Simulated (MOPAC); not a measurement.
# A workflow on C2H6FNSi (SMILES C[SiH2]/N=C/F)

We compute a structure relaxation (singlet C2H6FNSi, MNDOD), then the harmonic vibrations (singlet C2H6FNSi, MNDOD), then energy and one-electron properties (singlet C2H6FNSi, MNDOD), then the energy (doublet C2H6FNSi+, MNDOD), then a geometry optimisation (doublet C2H6FNSi+, MNDOD) of C2H6FNSi. 

The results are computed with MOPAC 23.2.5.

5 further runs of the same task are left out: 2 that didn't finish, 3 set aside as unsound or not needed.

**1. The molecule**

C2H6FNSi: 11 atoms, total charge 0, spin state singlet. As SMILES, `C[SiH2]/N=C/F`. The shape is that of a GFN2-xTB optimisation. This is one conformer, not always the lowest. The run starts from this shape.

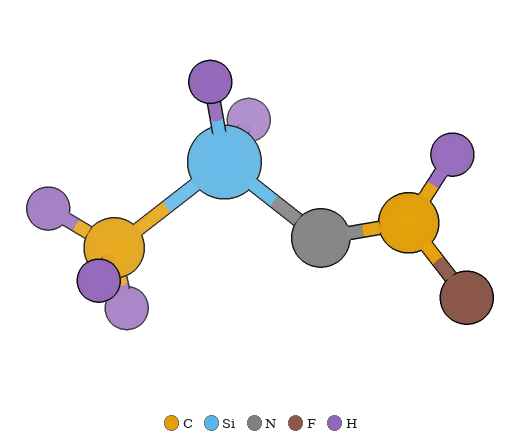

Viewed from a chosen angle; carbon amber, silicon blue, nitrogen grey, fluorine brown, hydrogen purple.

**2. A structure relaxation at MNDOD (COSMO acetonitrile) (run 1)**

The input, c2h6fnsi.mop:

```
MNDOD CYCLES=300 PRECISE LBFGS GNORM=0.5 EPS=35.7 AUX(PRECISION=6) THREADS=1
C2H6FNSi charge 0

C     -1.229390     0.868340     1.144470
Si     0.379590     0.639360     0.179250
N      0.170130    -0.883590    -0.629720
C      0.890110    -1.551970    -1.370270
F      0.448020    -2.717240    -1.858240
H     -1.221310     1.801410     1.699540
H     -1.382840     0.061090     1.855400
H     -2.089160     0.884940     0.480510
H      1.549560     0.572770     1.060730
H      0.580750     1.691910    -0.821460
H      1.904540    -1.367020    -1.740200
```

Launch:

```sh
$ mopac c2h6fnsi.mop
```

c2h6fnsi.out, shortened:

```text
MOPAC v23.2.5
MNDOD CALCULATION RESULTS
[...]
 *  GNORM      - EXIT WHEN GRADIENT NORM DROPS BELOW 0.500
[...]
           Empirical Formula: C2 H6 N Si F  =    11 atoms
      MOLECULAR POINT GROUP   :   Cs
[...]
 CYCLE:     1 TIME:   0.016 TIME LEFT:  2.00D  GRAD.:   183.031 HEAT: -51.80761
[...]
 CYCLE:    35 TIME:   0.008 TIME LEFT:  2.00D  GRAD.:     0.470 HEAT: -60.00640
[...]
     HERBERTS TEST WAS SATISFIED IN BFGS
     SCF FIELD WAS ACHIEVED
[...]
          FINAL HEAT OF FORMATION =        -60.00640 KCAL/MOL =    -251.06677 KJ/MOL
          VAN DER WAALS AREA      =        133.58 SQUARE ANGSTROMS
          DIELECTRIC ENERGY       =         -0.35270 EV
          COSMO AREA              =        133.58 SQUARE ANGSTROMS
          COSMO VOLUME            =        120.60 CUBIC ANGSTROMS
          GRADIENT NORM           =          0.47032          =       0.14181 PER ATOM
          IONIZATION POTENTIAL    =         11.198546 EV
          HOMO LUMO ENERGIES (EV) =        -11.199  0.208
          NO. OF FILLED LEVELS    =         15
          MOLECULAR WEIGHT        =         91.1600         POINT GROUP:  Cs
[...]
                             CARTESIAN COORDINATES
   1    C       -1.233790369     0.906219865     1.170002067
   2   Si        0.327795050     0.605317091     0.180480475
   3    N        0.197335838    -0.927528728    -0.690262814
   4    C        0.971191799    -1.620438728    -1.449778533
   5    F        0.470177409    -2.759800531    -1.910826819
   6    H       -1.172133865     1.876031428     1.720380196
   7    H       -1.405401064     0.101446163     1.924152265
   8    H       -2.134570695     0.949268487     0.511850272
   9    H        1.450536735     0.597718933     1.056229116
  10    H        0.523825019     1.686854080    -0.725774043
  11    H        2.005034142    -1.415088061    -1.786442184
           Empirical Formula: C2 H6 N Si F  =    11 atoms
[...]
              NET ATOMIC CHARGES AND DIPOLE CONTRIBUTIONS
  ATOM NO.   TYPE          CHARGE      No. of ELECS.   s-Pop       p-Pop       d-Pop
    1          C          -0.286890        4.2869     1.26188     3.02502
    2         Si           1.084933        2.9151     0.95925     1.62441     0.33141
    3          N          -0.674572        5.6746     1.64304     4.03153
    4          C           0.479133        3.5209     1.20852     2.31235
    5          F          -0.209061        7.2091     1.88012     5.32894
    6          H           0.036794        0.9632     0.96321
    7          H           0.037244        0.9628     0.96276
    8          H           0.037494        0.9625     0.96251
    9          H          -0.318147        1.3181     1.31815
   10          H          -0.318966        1.3190     1.31897
   11          H           0.132040        0.8680     0.86796
 DIPOLE           X         Y         Z       TOTAL
 POINT-CHG.     1.941     0.078    -0.748     2.082
 HYBRID         0.097     0.117     0.044     0.158
 SUM            2.038     0.196    -0.704     2.165
[...]
 * JOB ENDED NORMALLY *
[...]
```

Run time: 0.8 s. Hardware: 1 thread of Intel Xeon Platinum 8488C (Sapphire Rapids), shared host.

The path in brief:

| step | energy from the first frame kept (eV) | largest force (eV/Å) |
| --- | --- | --- |
| 0 | 0.0000 | 5.8576 |
| 2 | -0.2233 | 0.9069 |
| 4 | -0.2233 | 0.9069 |
| 6 | -0.2902 | 0.6764 |
| 8 | -0.3211 | 1.0356 |
| 10 | -0.3319 | 0.1995 |
| 12 | -0.3408 | 0.1948 |
| 14 | -0.3501 | 0.1913 |
| 16 | -0.3545 | 0.1123 |
| 18 | -0.3539 | 0.1553 |
| 20 | -0.3542 | 0.0153 |
| 22 | -0.3545 | 0.0169 |
| 24 | -0.3545 | 0.0204 |
| 26 | -0.3546 | 0.0306 |
| 28 | -0.3551 | 0.0205 |
| 30 | -0.3553 | 0.0368 |
| 32 | -0.3553 | 0.0297 |
| 34 | -0.3555 | 0.0086 |

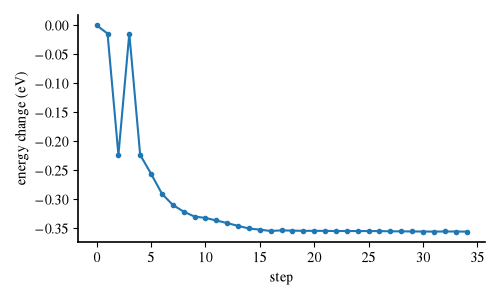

Energy along the run.

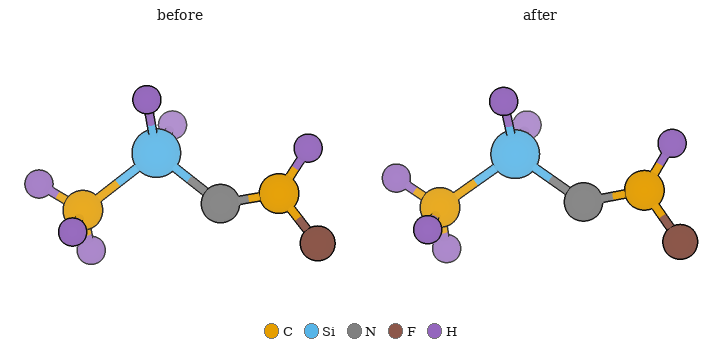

Before and after, at one scale.

After the run. Bond lengths: C1–Si2 1.873 Å, Si2–N3 1.768 Å, N3–C4 1.287 Å, C4–F5 1.327 Å, C1–H6 1.117 Å, C1–H7 1.116 Å, C1–H8 1.116 Å, Si2–H9 1.424 Å, Si2–H10 1.425 Å, C4–H11 1.106 Å. Some angles: C1–Si2–N3 109.8°, Si2–N3–C4 135.5°, N3–C4–F5 116.1°, C1–Si2–H9 109.5°, C1–Si2–H10 109.2°, N3–Si2–H9 110.9°, N3–Si2–H10 110.8°, Si2–C1–H6 110.7°, Si2–C1–H7 111.7°, Si2–C1–H8 111.6°.

**3. Vibrational wavenumbers at MNDOD (COSMO acetonitrile) (run 2)**

The input, c2h6fnsi.mop:

```
MNDOD THERMO(250,350,50) EPS=35.7 FORCE PRECISE AUX(PRECISION=9) THREADS=1
C2H6FNSi charge 0

C     -1.233790 1     0.906220 1     1.170002 1
Si     0.327795 1     0.605317 1     0.180480 1
N      0.197336 1    -0.927529 1    -0.690263 1
C      0.971192 1    -1.620439 1    -1.449779 1
F      0.470177 1    -2.759801 1    -1.910827 1
H     -1.172134 1     1.876031 1     1.720380 1
H     -1.405401 1     0.101446 1     1.924152 1
H     -2.134571 1     0.949268 1     0.511850 1
H      1.450537 1     0.597719 1     1.056229 1
H      0.523825 1     1.686854 1    -0.725774 1
H      2.005034 1    -1.415088 1    -1.786442 1
```

Launch:

```sh
$ mopac c2h6fnsi.mop
```

c2h6fnsi.out, shortened:

```text
MOPAC v23.2.5
MNDOD CALCULATION RESULTS
[...]
           Empirical Formula: C2 H6 N Si F  =    11 atoms
      MOLECULAR POINT GROUP   :   Cs
[...]
 DIPOLE           X         Y         Z       TOTAL
 POINT-CHG.     2.006    -0.554    -0.163     2.087
 HYBRID         0.039    -0.154    -0.015     0.160
 SUM            2.044    -0.708    -0.179     2.171
          GRADIENT NORM =   0.78020
[...]
         ENERGY IS NOT MEANINGFULL. ZERO POINT ENERGY PRINTED
[...]
 FREQUENCY           -49.63         C  1 -- H  6         +32.9% (-99.9%)      0.0%
[...]
 FREQUENCY            64.77         N  3 -- C  4         +27.0% (662.7%)      0.1%
[...]
 FREQUENCY          3224.73         C  1 -- H  8         +49.2% ( 72.0%)     97.0%
[...]
 FREQUENCY          3227.17         C  1 -- H  6         +63.7% ( 81.9%)     99.3%
[...]
 FREQUENCY          3293.50         C  1 -- H  6         +35.1% ( 57.4%)     96.5%
[...]
 FREQUENCY          3320.97         C  4 -- H 11         +97.4% (100.0%)     99.8%
[...]
           FORCE CONSTANT IN CARTESIAN COORDINATES (Millidynes/A)
    ATOM   CHEMICAL       X               Y               Z
   NUMBER   SYMBOL  FORCE CONSTANT  FORCE CONSTANT  FORCE CONSTANT
      1       C        6.872753        8.164129        8.144270
      2      Si        5.741473        5.675798        5.135413
      3       N       11.136753        7.422412        0.789553
      4       C       15.610996       13.864492        2.673204
      5       F        1.251692       11.532296        0.305034
      6       H        1.335378        5.200284        0.676453
      7       H        1.399728        1.749008        4.037637
      8       H        1.341436        1.779408        4.065529
      9       H        0.705958        1.084458        2.214885
     10       H        0.734141        1.067175        2.203984
[...]
 * JOB ENDED NORMALLY *
[...]
```

Wall time 2.4 s (1 thread of Intel Xeon Platinum 8488C (Sapphire Rapids), shared host).

**4. Energy and one-electron properties at MNDOD (COSMO acetonitrile) (run 3)**

The input, calc.mop:

```
bonds 1scf mullik eps=35.7 mndod aux(precision=6) t=10m threads=1
C2H6FNSi
C[SiH2]N=CF
C     -1.233790 +1     0.906220 +1     1.170002 +1
Si     0.327795 +1     0.605317 +1     0.180480 +1
N      0.197336 +1    -0.927529 +1    -0.690263 +1
C      0.971192 +1    -1.620439 +1    -1.449779 +1
F      0.470177 +1    -2.759801 +1    -1.910827 +1
H     -1.172134 +1     1.876031 +1     1.720380 +1
H     -1.405401 +1     0.101446 +1     1.924152 +1
H     -2.134571 +1     0.949268 +1     0.511850 +1
H      1.450537 +1     0.597719 +1     1.056229 +1
H      0.523825 +1     1.686854 +1    -0.725774 +1
H      2.005034 +1    -1.415088 +1    -1.786442 +1
```

Launch:

```sh
$ mopac calc.mop
```

calc.out:

```text
MOPAC v23.2.5
MNDOD CALCULATION RESULTS

 *  MNDOD      - The MNDOD Hamiltonian to be used
 *  EPS=35.7   - USE COSMO IMPLICIT SOLVATION MODEL
 *  1SCF       - DO 1 SCF AND THEN STOP
 *  THREADS=1  - MULTI-THREADING NOT USED
 *  AUX        - OUTPUT AUXILIARY INFORMATION
 *  BONDS      - FINAL BOND-ORDER MATRIX TO BE PRINTED
 *  MULLIK     - THE MULLIKEN ANALYSIS TO BE PERFORMED
bonds 1scf mullik eps=35.7 mndod aux(precision=6) t=10m threads=1
 C2H6FNSi
 C[SiH2]N=CF
   ATOM   CHEMICAL          X               Y               Z
  NUMBER   SYMBOL      (ANGSTROMS)     (ANGSTROMS)     (ANGSTROMS)

     1       C         -1.23379000  *   0.90622000  *   1.17000200  *
     2      Si          0.32779500  *   0.60531700  *   0.18048000  *
     3       N          0.19733600  *  -0.92752900  *  -0.69026300  *
     4       C          0.97119200  *  -1.62043900  *  -1.44977900  *
     5       F          0.47017700  *  -2.75980100  *  -1.91082700  *
     6       H         -1.17213400  *   1.87603100  *   1.72038000  *
     7       H         -1.40540100  *   0.10144600  *   1.92415200  *
     8       H         -2.13457100  *   0.94926800  *   0.51185000  *
     9       H          1.45053700  *   0.59771900  *   1.05622900  *
    10       H          0.52382500  *   1.68685400  *  -0.72577400  *
    11       H          2.00503400  *  -1.41508800  *  -1.78644200  *

          CARTESIAN COORDINATES

    NO.       ATOM           X           Y           Z

     1         C         -1.2338      0.9062      1.1700
     2        Si          0.3278      0.6053      0.1805
     3         N          0.1973     -0.9275     -0.6903
     4         C          0.9712     -1.6204     -1.4498
     5         F          0.4702     -2.7598     -1.9108
     6         H         -1.1721      1.8760      1.7204
     7         H         -1.4054      0.1014      1.9242
     8         H         -2.1346      0.9493      0.5119
     9         H          1.4505      0.5977      1.0562
    10         H          0.5238      1.6869     -0.7258
    11         H          2.0050     -1.4151     -1.7864

           Empirical Formula: C2 H6 N Si F  =    11 atoms

      MOLECULAR POINT GROUP   :   Cs

      RHF CALCULATION, NO. OF DOUBLY OCCUPIED LEVELS = 15

 -------------------------------------------------------------------------------
 bonds 1scf mullik eps=35.7 mndod aux(precision=6) t=10m threads=1
 C2H6FNSi
 C[SiH2]N=CF

     1SCF WAS SPECIFIED, SO BFGS WAS NOT USED
     SCF FIELD WAS ACHIEVED

                              MNDOD CALCULATION

          FINAL HEAT OF FORMATION =        -60.00640 KCAL/MOL =    -251.06677 KJ/MOL
          VAN DER WAALS AREA      =        133.58 SQUARE ANGSTROMS

          DIELECTRIC ENERGY       =         -0.35269 EV
          COSMO AREA              =        133.58 SQUARE ANGSTROMS
          COSMO VOLUME            =        120.60 CUBIC ANGSTROMS

          IONIZATION POTENTIAL    =         11.198544 EV
          HOMO LUMO ENERGIES (EV) =        -11.199  0.208
          NO. OF FILLED LEVELS    =         15
          MOLECULAR WEIGHT        =         91.1600         POINT GROUP:  Cs

          MOLECULAR DIMENSIONS (Angstroms)

            Atom       Atom       Distance
            H     6    F     5     6.11341
            H     7    H    10     3.53063
            H     8    H     9     3.33113

          SCF CALCULATIONS        =          2

          WALL-CLOCK TIME         =      0.031 SECONDS
          COMPUTATION TIME        =      0.023 SECONDS

   ATOM   CHEMICAL          X               Y               Z
  NUMBER   SYMBOL      (ANGSTROMS)     (ANGSTROMS)     (ANGSTROMS)

     1       C         -1.23379000  *   0.90622000  *   1.17000200  *
     2      Si          0.32779500  *   0.60531700  *   0.18048000  *
     3       N          0.19733600  *  -0.92752900  *  -0.69026300  *
     4       C          0.97119200  *  -1.62043900  *  -1.44977900  *
     5       F          0.47017700  *  -2.75980100  *  -1.91082700  *
     6       H         -1.17213400  *   1.87603100  *   1.72038000  *
     7       H         -1.40540100  *   0.10144600  *   1.92415200  *
     8       H         -2.13457100  *   0.94926800  *   0.51185000  *
     9       H          1.45053700  *   0.59771900  *   1.05622900  *
    10       H          0.52382500  *   1.68685400  *  -0.72577400  *
    11       H          2.00503400  *  -1.41508800  *  -1.78644200  *

                             CARTESIAN COORDINATES

   1    C       -1.233790000     0.906220000     1.170002000
   2   Si        0.327795000     0.605317000     0.180480000
   3    N        0.197336000    -0.927529000    -0.690263000
   4    C        0.971192000    -1.620439000    -1.449779000
   5    F        0.470177000    -2.759801000    -1.910827000
   6    H       -1.172134000     1.876031000     1.720380000
   7    H       -1.405401000     0.101446000     1.924152000
   8    H       -2.134571000     0.949268000     0.511850000
   9    H        1.450537000     0.597719000     1.056229000
  10    H        0.523825000     1.686854000    -0.725774000
  11    H        2.005034000    -1.415088000    -1.786442000

           Empirical Formula: C2 H6 N Si F  =    11 atoms

      MOLECULAR POINT GROUP   :   Cs

                  EIGENVALUES
 -47.65576 -35.42351 -31.04090 -23.30577 -19.34643 -18.42281 -17.29173 -16.77169
 -14.96147 -14.51193 -14.06658 -13.54406 -12.46220 -12.26361 -11.19854   0.20820
   1.87721   2.74972   3.15103   3.19398   3.36735   4.08012   4.19525   5.04329
   5.35279   6.34109  12.67190  13.07296  13.74846  13.90967  14.53166

              NET ATOMIC CHARGES AND DIPOLE CONTRIBUTIONS

  ATOM NO.   TYPE          CHARGE      No. of ELECS.   s-Pop       p-Pop       d-Pop
    1          C          -0.286870        4.2869     1.26187     3.02500
    2         Si           1.084890        2.9151     0.95925     1.62444     0.33141
    3          N          -0.674554        5.6746     1.64304     4.03151
    4          C           0.479119        3.5209     1.20852     2.31236
    5          F          -0.209052        7.2091     1.88012     5.32893
    6          H           0.036790        0.9632     0.96321
    7          H           0.037239        0.9628     0.96276
    8          H           0.037489        0.9625     0.96251
    9          H          -0.318137        1.3181     1.31814
   10          H          -0.318957        1.3190     1.31896
   11          H           0.132042        0.8680     0.86796
 DIPOLE           X         Y         Z       TOTAL
 POINT-CHG.     1.941     0.078    -0.748     2.082
 HYBRID         0.097     0.117     0.044     0.158
 SUM            2.038     0.196    -0.704     2.165

          ATOMIC ORBITAL ELECTRON POPULATIONS

     Atom    s        px        py        pz      x^2-y^2     xz        z^2       yz        xy
    1  C   1.26187   1.08006   0.94660   0.99833
    2 Si   0.95925   0.57908   0.49247   0.55289   0.07797   0.08030   0.03967   0.07838   0.05510
    3  N   1.64304   1.48413   1.32056   1.22683
    4  C   1.20852   0.85759   0.70857   0.74620
    5  F   1.88012   1.89893   1.56065   1.86934
    6  H   0.96321
    7  H   0.96276
    8  H   0.96251
    9  H   1.31814
   10  H   1.31896
   11  H   0.86796

          BONDING CONTRIBUTION OF EACH M.O.

  0.9068  1.2789  1.7486  1.1746  1.5337  1.3635  0.5959  1.3144  1.0337  2.0428
  2.0324  1.8180  1.8362  1.5731  1.0523 -1.7978 -2.0696 -1.6665 -1.6107 -1.5995
 -1.7996 -1.8371 -1.7946 -1.8173 -1.9801 -1.7895 -0.1636 -0.1592 -0.3395 -0.4245
 -0.4558

            (VALENCIES)   BOND ORDERS

     1  C     (3.882)     2 Si 0.980     7  H 0.955     8  H 0.955     6  H 0.954    10  H 0.013     9  H 0.013

     2 Si     (3.891)     3  N 1.004     1  C 0.980     9  H 0.853    10  H 0.853     4  C 0.083     6  H 0.033
                          8  H 0.033     7  H 0.033     5  F 0.017

     3  N     (2.918)     4  C 1.752     2 Si 1.004     5  F 0.084    11  H 0.044     9  H 0.012    10  H 0.011

     4  C     (3.732)     3  N 1.752     5  F 0.975    11  H 0.906     2 Si 0.083

     5  F     (1.108)     4  C 0.975     3  N 0.084    11  H 0.030     2 Si 0.017

     6  H     (0.999)     1  C 0.954     2 Si 0.033

     7  H     (0.999)     1  C 0.955     2 Si 0.033

     8  H     (0.999)     1  C 0.955     2 Si 0.033

     9  H     (0.899)     2 Si 0.853     1  C 0.013     3  N 0.012    10  H 0.011

    10  H     (0.898)     2 Si 0.853     1  C 0.013     9  H 0.011     3  N 0.011

    11  H     (0.983)     4  C 0.906     3  N 0.044     5  F 0.030

           MULLIKEN POPULATION ANALYSIS

        MULLIKEN POPULATIONS AND CHARGES

      NO.  ATOM   POPULATION      CHARGE
        1    C     4.633872     -0.633872
        2   Si     1.834117      2.165883
        3    N     5.958588     -0.958588
        4    C     3.541930      0.458070
        5    F     7.253360     -0.253360
        6    H     0.971910      0.028090
        7    H     0.968601      0.031399
        8    H     0.968469      0.031531
        9    H     1.523327     -0.523327
       10    H     1.524520     -0.524520
       11    H     0.821304      0.178696

 *                    *
 * JOB ENDED NORMALLY *
 *                    *

 TOTAL JOB TIME:             0.08 SECONDS

 == MOPAC DONE ==
```

Wall time 0.15 s (1 thread of Intel Xeon Platinum 8488C (Sapphire Rapids), shared host).

Atomic charges (e):

```csv
atom,program's own,Mulliken
C1,-0.287,-0.634
Si2,+1.085,+2.166
N3,-0.675,-0.959
C4,+0.479,+0.458
F5,-0.209,-0.253
H6,+0.037,+0.028
H7,+0.037,+0.031
H8,+0.037,+0.032
H9,-0.318,-0.523
H10,-0.319,-0.525
H11,+0.132,+0.179
```

**5. The doublet cation: a single-point energy at MNDOD (COSMO acetonitrile) (run 4)**

The input, job.mop:

```
MNDOD CHARGE=1 DOUBLET 1SCF DISP EPS=35.7 THREADS=1 AUX(PRECISION=6)
C2H6FNSi

C -1.233790 1 0.906220 1 1.170002 1
Si 0.327795 1 0.605317 1 0.180480 1
N 0.197336 1 -0.927529 1 -0.690263 1
C 0.971192 1 -1.620439 1 -1.449779 1
F 0.470177 1 -2.759801 1 -1.910827 1
H -1.172134 1 1.876031 1 1.720380 1
H -1.405401 1 0.101446 1 1.924152 1
H -2.134571 1 0.949268 1 0.511850 1
H 1.450537 1 0.597719 1 1.056229 1
H 0.523825 1 1.686854 1 -0.725774 1
H 2.005034 1 -1.415088 1 -1.786442 1
```

Launch:

```sh
$ mopac job.mop
```

job.out, shortened:

```text
MOPAC v23.2.5
MNDOD CALCULATION RESULTS
[...]
           Empirical Formula: C2 H6 N Si F  =    11 atoms
      MOLECULAR POINT GROUP   :   Cs
[...]
     SCF FIELD WAS ACHIEVED
[...]
                              SUM =        121.61657 KCAL/MOL = FINAL HEAT OF FORMATION
          VAN DER WAALS AREA      =        133.58 SQUARE ANGSTROMS
          TOTAL ENERGY            =      -1107.02288 EV
          ELECTRONIC ENERGY       =      -1129.84388 EV
          CORE-CORE REPULSION     =         22.82100 EV
          DIELECTRIC ENERGY       =         -3.00789 EV
          COSMO AREA              =        133.58 SQUARE ANGSTROMS
          COSMO VOLUME            =        120.60 CUBIC ANGSTROMS
          IONIZATION POTENTIAL    =         12.762818 EV
          ALPHA SOMO LUMO (EV)    =        -12.763 -1.852
          BETA  SOMO LUMO (EV)    =        -12.825 -4.497
[...]
              NET ATOMIC CHARGES AND DIPOLE CONTRIBUTIONS
  ATOM NO.   TYPE          CHARGE      No. of ELECS.   s-Pop       p-Pop       d-Pop
    1          C          -0.291668        4.2917     1.26387     3.02779
    2         Si           1.115386        2.8846     0.98267     1.61161     0.29033
    3          N          -0.201114        5.2011     1.60941     3.59170
    4          C           0.582409        3.4176     1.23699     2.18060
    5          F          -0.120087        7.1201     1.88337     5.23672
    6          H           0.059931        0.9401     0.94007
    7          H           0.055819        0.9442     0.94418
    8          H           0.055798        0.9442     0.94420
    9          H          -0.262715        1.2627     1.26271
   10          H          -0.266048        1.2660     1.26605
   11          H           0.272290        0.7277     0.72771
 DIPOLE           X         Y         Z       TOTAL
 POINT-CHG.     3.679    -1.209    -2.363     4.537
 HYBRID        -0.438    -0.345     0.004     0.558
 SUM            3.241    -1.554    -2.360     4.300
[...]
                    (S**2)  =    0.764569
[...]
 * JOB ENDED NORMALLY *
[...]
```

Wall time 0.16 s (1 thread of Intel Xeon Platinum 8488C (Sapphire Rapids), shared host).

[end of part 1 of 2]
